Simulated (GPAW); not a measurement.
**Run report: ZnHSF, property calculation**

The run: property calculation of ZnHSF. Method and program: optB88-vdW/plane waves, scalar-relativistic datasets (GPAW 26.7.0).

The run did not end well. The atoms were displaced at random from an optimised geometry. Figures and captions count atoms from 1; the log counts them from 0 in places.

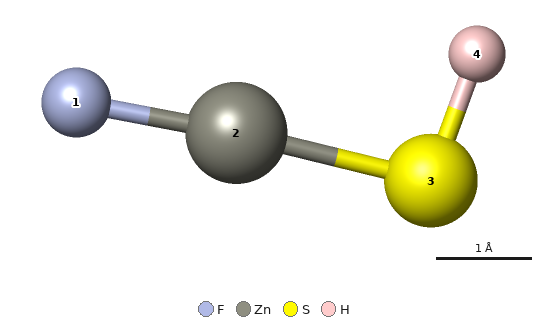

Fig. 1: The input geometry (ball-and-stick view, seen on its broad side; atoms are numbered from 1 in the order of the input). Sticks mark near contacts. Bond lengths as drawn: F–Zn 1.72 Å, H–S 1.42 Å and S–Zn 2.12 Å.

The input (run.py):
```python
from ase import Atoms
from gpaw import GPAW, PW

system = Atoms('FZnSH',
    positions=[[ -0.483665,   0.328626,   2.384042],
               [ -0.359307,   0.118446,   0.682400],
               [ -0.283837,  -0.017557,  -1.434382],
               [  1.044209,  -0.511274,  -1.502607]])
system.center(vacuum=4.0)
system.pbc = True

gpaw_calc = GPAW(mode={'name': 'pw', 'ecut': 450},
                 maxiter=120,
                 xc={'name': 'optB88-vdW', 'backend': 'libvdwxc'},
                 legacy_gpaw=True,
                 txt='-')
system.calc = gpaw_calc

energy = system.get_potential_energy()
print(f'Energy: {energy:.5f} eV')
forces = system.get_forces()
print('Forces (eV/Ang)')
for symbol, f in zip(system.symbols, forces):
    print(f'{symbol:2} {f[0]:9.4f} {f[1]:9.4f} {f[2]:9.4f}')
homo, lumo = gpaw_calc.get_homo_lumo()
print(f'HOMO                    {homo:.3f} eV')
print(f'LUMO = {lumo:.3f} eV')
print(f'Gap                     {lumo - homo:.3f} eV')
```

Hardware: 1 thread of Arm Neoverse V2, 24 GiB of memory available, shared host.

Run as:
```bash
python3 -u run.py | tee run.out
```

The program's output:
```
___ ___ ___ _ _ _
 |   |   |_  | | | |
 | | | | | . | | | |
 |__ |  _|___|_____|  26.7.0
 |___|_|

units:  Angstrom and eV
cores:  1
OpenMP: False

Versions:
  Python: 3.12.14
  ASE:    3.29.0
  Numpy:  2.5.5
  Scipy:  1.18.1
  Libxc:  7.0.0

        _gpaw.cpython-312-aarch64-linux-gnu.so

Input parameters:
  maxiter: 120
  mode: {ecut: 450,
         name: pw}
  xc: {backend: libvdwxc,
       name: optB88-vdW}

System changes: positions, numbers, cell, pbc, initial_charges, initial_magmoms

Initialize ...

species:
  F:
    name:    Fluorine
    Z:       9.0
    valence: 7
    core:    2
    charge:  0.0  # [|e|]
    file:    F.PBE.gz
    compensation charges:
      type: gauss
      rc: 0.20  # [Å]
      lmax: 2
    cutoffs:
      filter: 1.14  # [Å]
      core: 0.74  # [Å]
    projectors
    | kind |    occ | energy [eV] | rcut [Å] |
    |------|--------|-------------|----------|
    |   2s |  2.000 |     -29.898 |    0.635 |
    |   2p |  5.000 |     -11.110 |    0.635 |
    |    s |        |      -2.687 |    0.635 |
    |    p |        |      16.102 |    0.635 |
    |    d |        |       0.000 |    0.635 |

    Using partial waves for F as LCAO basis

  Zn:
    name:    Zinc
    Z:       30.0
    valence: 12
    core:    18
    charge:  0.0  # [|e|]
    file:    Zn.PBE.gz
    compensation charges:
      type: gauss
      rc: 0.37  # [Å]
      lmax: 2
    cutoffs:
      filter: 2.14  # [Å]
      core: 2.28  # [Å]
    projectors
    | kind |    occ | energy [eV] | rcut [Å] |
    |------|--------|-------------|----------|
    |   4s |  2.000 |      -5.977 |    1.286 |
    |   4p |  0.000 |      -1.117 |    1.270 |
    |   3d | 10.000 |     -10.142 |    1.180 |
    |    s |        |      21.234 |    1.286 |
    |    p |        |      26.095 |    1.270 |
    |    d |        |      17.070 |    1.180 |

    Using partial waves for Zn as LCAO basis

  S:
    name:    Sulfur
    Z:       16.0
    valence: 6
    core:    10
    charge:  0.0  # [|e|]
    file:    S.PBE.gz
    compensation charges:
      type: gauss
      rc: 0.24  # [Å]
      lmax: 2
    cutoffs:
      filter: 1.77  # [Å]
      core: 1.66  # [Å]
    projectors
    | kind |    occ | energy [eV] | rcut [Å] |
    |------|--------|-------------|----------|
    |   3s |  2.000 |     -17.254 |    0.974 |
    |   3p |  4.000 |      -7.008 |    0.979 |
    |    s |        |       9.957 |    0.974 |
    |    p |        |      20.203 |    0.979 |
    |    d |        |       0.000 |    0.900 |

    Using partial waves for S as LCAO basis

  H:
    name:    Hydrogen
    Z:       1.0
    valence: 1
    core:    0
    charge:  0.0  # [|e|]
    file:    H.PBE.gz
    compensation charges:
      type: gauss
      rc: 0.15  # [Å]
      lmax: 2
    cutoffs:
      filter: 0.85  # [Å]
      core: 0.53  # [Å]
    projectors
    | kind |    occ | energy [eV] | rcut [Å] |
    |------|--------|-------------|----------|
    |   1s |  1.000 |      -6.494 |    0.476 |
    |    s |        |      20.717 |    0.476 |
    |    p |        |       0.000 |    0.476 |

    Using partial waves for H as LCAO basis

Reference energy: -62445.517498  # eV

Spin-paired calculation

Convergence criteria:
 Maximum [total energy] change in last 3 cyles: 0.0005 eV / valence electron
 Maximum integral of absolute [dens]ity change: 0.0001 electrons / valence electron
 Maximum integral of absolute [eigenst]ate change: 4e-08 eV^2 / valence electron
 Maximum number of scf [iter]ations: 120
 (Square brackets indicate name in SCF output, whereas a 'c' in
 the SCF output indicates the quantity has converged.)

Symmetries present (total): 1

  ( 1  0  0)
  ( 0  1  0)
  ( 0  0  1)

1 k-point (Gamma)
1 k-point in the irreducible part of the Brillouin zone
       k-points in crystal coordinates                weights
   0:     0.00000000    0.00000000    0.00000000          1/1

Wave functions: Plane wave expansion
  Cutoff energy: 450.000 eV
  Number of coefficients: 21779 (reduced to 10890)
  Pulay-stress correction: 0.000000 eV/Ang^3 (de/decut=0.000000)
  Using FFTW library
  ScaLapack parameters: grid=1x1, blocksize=None
  Wavefunction extrapolation:
    Improved wavefunction reuse through dual PAW basis

Occupation numbers: Fermi-Dirac:
  width: 0.1000  # eV

Eigensolver
   Davidson(niter=2)

Densities:
  Coarse grid: 48*45*60 grid
  Fine grid: 96*90*120 grid
  Total Charge: 0.000000

Density mixing:
  Method: separate
  Backend: msr1
  Linear mixing parameter: 0.05
  old densities: 10
  Width of damping distribution: 1.1
  Damping of long wavelength oscillations: 20

Hamiltonian:
  XC and Coulomb potentials evaluated on a 96*90*120 grid
  Using the optB88 Exchange-Correlation functional
  External potential:
    NoExternalPotential

XC parameters: optB88 with libvdwxc
  Mode: serial
  Semilocal: GGA_X_OPTB88_VDW+LDA_C_PW with 2 nearest neighbor stencil
  Corresponding non-local functional: vdW-DF
  Local blocksize: 96 x 90 x 120
  PAW datasets: PBE

Memory estimate:
  Process memory now: 158.55 MiB
  Calculator: 115.84 MiB
    Density: 86.00 MiB
      Arrays: 25.71 MiB
      Localized functions: 40.52 MiB
      Mixer: 19.78 MiB
    Hamiltonian: 17.98 MiB
      Arrays: 16.81 MiB
      XC: 0.00 MiB
      Poisson: 0.00 MiB
      vbar: 1.17 MiB
    Wavefunctions: 11.86 MiB
      Arrays psit_nG: 2.99 MiB
      Eigensolver: 3.85 MiB
      Projections: 0.01 MiB
      Projectors: 2.33 MiB
      PW-descriptor: 2.69 MiB

Total number of cores used: 1

Number of atoms: 4
Number of atomic orbitals: 18
Number of bands in calculation: 18
Number of valence electrons: 26
Bands to converge: occupied

... initialized

Initializing position-dependent things.

Density initialized from atomic densities
Creating initial wave functions:
  18 bands from LCAO basis set

      .----------------------.
     /|                      |
    / |                      |
   /  |                      |
  /   |                      |
 *    |                      |
 |    |                      |
 |    |      F               |
 |    |                      |
 |    |                      |
 |    |       Zn             |
 |    |                      |
 |    |       S              |
 |    |          H           |
 |    |                      |
 |    .----------------------.
 |   /                      /
 |  /                      /
 | /                      /
 |/                      /
 *----------------------*

Atomic positions and initial magnetic moments

Positions:
   0 F      4.000000    4.839900    7.886649    ( 0.0000,  0.0000,  0.0000)
   1 Zn     4.124358    4.629720    6.185007    ( 0.0000,  0.0000,  0.0000)
   2 S      4.199828    4.493717    4.068225    ( 0.0000,  0.0000,  0.0000)
   3 H      5.527874    4.000000    4.000000    ( 0.0000,  0.0000,  0.0000)

Unit cell:
           periodic     x           y           z      points  spacing
  1. axis:    yes    9.527874    0.000000    0.000000    48     0.1985
  2. axis:    yes    0.000000    8.839900    0.000000    45     0.1964
  3. axis:    yes    0.000000    0.000000   11.886649    60     0.1981

  Lengths:   9.527874   8.839900  11.886649
  Angles:   90.000000  90.000000  90.000000

Effective grid spacing dv^(1/3) = 0.1977

iter:   1 00:00:02 -1535.467766
iter:   2 00:00:03   -51.200820   +1.11  -0.28
iter:   3 00:00:04   -50.580226   -0.88  -0.90
iter:   4 00:00:05   -47.886284   -0.35  -0.93
iter:   5 00:00:07   -47.900017   -1.04  -1.27
iter:   6 00:00:08   -48.622631   -0.66  -1.35
iter:   7 00:00:09   -47.780347   -1.11  -1.32
iter:   8 00:00:11   -47.823189   -1.36  -1.91
iter:   9 00:00:12   -47.784544   -2.11  -1.95
iter:  10 00:00:13   -47.792618   -2.76  -2.39
[... 100 lines of further cycles ...]
iter: 111 00:02:29   -47.807855c  -6.04  -6.08c
iter: 112 00:02:31   -47.807855c  -5.60  -6.34c
iter: 113 00:02:32   -47.807871c  -3.92  -6.27c
iter: 114 00:02:33  -708.721433   +4.94  -6.19c
iter: 115 00:02:35   -47.807854   -4.24  -6.11c
iter: 116 00:02:36   -47.807854   -4.86  -6.03c
iter: 117 00:02:37   -47.807855c  -5.31  -5.95c
iter: 118 00:02:39   -47.807855c  -5.66  -5.86c
iter: 119 00:02:40   -47.807855c  -6.04  -6.17c
iter: 120 00:02:41   -47.807855c  -6.21  -6.10c

Did not converge!

Here are some tips:

1) Make sure the geometry and spin-state is physically sound.
2) Use less aggressive density mixing.
3) Solve the eigenvalue problem more accurately at each scf-step.
4) Use a smoother distribution function for the occupation numbers.
5) Try adding more empty states.
6) Use enough k-points.
7) Don't let your structure optimization algorithm take too large steps.
8) Solve the Poisson equation more accurately.
9) Better initial guess for the wave functions.

See details here:

gpaw.KohnShamConvergenceError: Did not converge!  See text output for help.
```

Outcome:

| quantity | value |
| --- | --- |
| outcome | not converged |
| wall time | 2.7 min |
| peak memory | 0.58 GiB |

Diagnosis:

The run did not converge. Its last values are not results.
